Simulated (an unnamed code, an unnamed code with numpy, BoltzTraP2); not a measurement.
# ZnH2 (invented, CdI2 type): |S| of holes against n = N_ionised, fitted and tested on a withheld row

System: ZnH2 (invented, CdI2 type), 1 Zn and 2 H in the cell, space group P-3m1. Cell as run: a = 2.737, b = 2.737, c = 4.310 Å, angles 90.0, 90.0, 120.0°, 3 atoms. From the study “ZnH2 (invented, CdI2 type): polar coupling, polarons and model mobilities”.

Method: DFT PBEsol, scalar-relativistic, plane waves, PAW (unnamed code). Settings shared by all rows: cutoff 420 eV. The relaxation-time mobilities include in-scattering, computed again from the inputs after a first pass without it. The continuum model cannot tell whether a carrier traps itself on a few atoms, as holes do in many halides and oxides. Two models stand side by side: the polaron model dresses the carrier and counts polar modes alone, while the relaxation-time model keeps the bare mass and adds acoustic and impurity scattering, so their mobilities need not agree. Hellwarth's formula also reads low where kT is well under the phonon energy, by about 3kT/2ħω. These are closed-form models on parabolic, isotropic bands, good for trends.

Parabolic valleys; elastic rates added, polar scattering with in-scattering (Rode's ladder).

Computed values, one withheld:

| n = N_ionised (cm⁻³) | \|S\| of holes (μV/K) |
| --- | --- |
| 1.000e15 | 1147 |
| 1.000e16 | 950 |
| 1.000e17 | 755 |
| 1.000e18 | ? |
| 1.000e19 | 380 |
| 1.000e20 | 177 |

**Question.** Fit the rows given and predict the |S| of holes at n = N_ionised = 1.000e18 cm⁻³.

**Law.** For a non-degenerate semiconductor the Seebeck coefficient moves by (k/e) ln 10 = 198 μV/K for each decade of carriers, a straight line in log10 n. Only rows with |S| over 200 μV/K (a picked bound, near the onset of degeneracy) and past any maximum of |S| are used. In symbols, S = c0 + c1 log10 n, with |S| of holes in μV/K.

**Fit.** Least squares on 4 rows: the means are 16.75 for log10 n and 808 for the value; the sums about the means are Sxx = 8.75 and Sxy = -1676. So c1 = Sxy/Sxx = -191.54 and c0 = 808 − c1 × 16.75 = 4016.34.

| n = N_ionised (cm⁻³) | log10 n | computed | fit | computed − fit |
| --- | --- | --- | --- | --- |
| 1.000e15 | 15 | 1147 | 1143.2 | 3.8 |
| 1.000e16 | 16 | 950 | 951.7 | -1.7 |
| 1.000e17 | 17 | 755 | 760.2 | -5.2 |
| 1.000e19 | 19 | 380 | 377.1 | 2.9 |

The slope is -192 μV/K a decade, 97 % of the non-degenerate 198.

**Prediction.** At n = N_ionised = 1.000e18 cm⁻³, log10 n = 18, so the law predicts 568.6 μV/K. The computed value is 568 μV/K, within one unit of its last digit of the prediction. The row lies between fitted rows, so this is an interpolation. The miss is of the size of the rounding of the printed values.

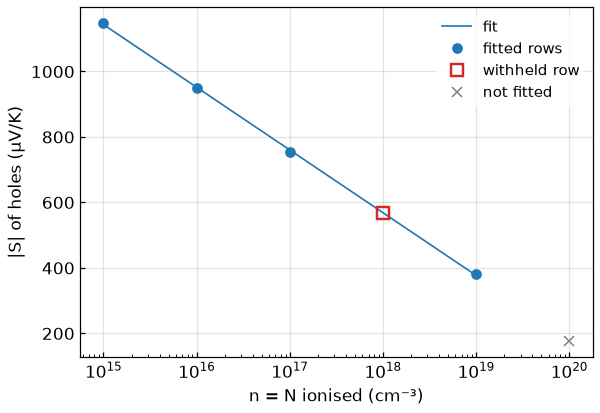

The rows, the fitted law and the withheld row.

Wall times in the study that this comes from, which may hold more runs than are used here (PBEsol, ZnH2, 3 atoms), all on 2 threads of Arm Neoverse V1, shared host:

| program | run | k-mesh | cutoff | dense mesh | runs | wall time |
| --- | --- | --- | --- | --- | --- | --- |
| unnamed code | SCF | 6×6×4 | 420 eV | – | 1 | 0.63 s |
| unnamed code | cell relaxation | 9×9×4 | 420 eV | – | 1 | 4.7 s |
| unnamed code | cell relaxation | 12×12×6 | 420 eV | – | 3 | 2.7 to 23 s each |
| unnamed code | SCF, dense-mesh levels and bands, from a saved state | 12×12×6 | 420 eV | 18×18×10 | 1 | 3.7 s |
| unnamed code | SCF and states at listed k-points, from a saved state | 12×12×6 | 420 eV | – | 3 | 1.5 to 2.3 s each |
| BoltzTraP2 | BoltzTraP2 interpolation and integration | – | – | 18×18×10 | 1 | 6.5 s |
| unnamed code | relaxation of atoms and states at listed k-points | 9×9×6 | 420 eV | – | 6 | 2.6 to 5.2 s each |
| unnamed code | DFPT phonons | 12×12×6 | 420 eV | – | 1 | 52 s |

[Hosts, paths, dates, database ids (printed as entryN), source tags and the programs' standing remarks are cut or masked in the printed files.]
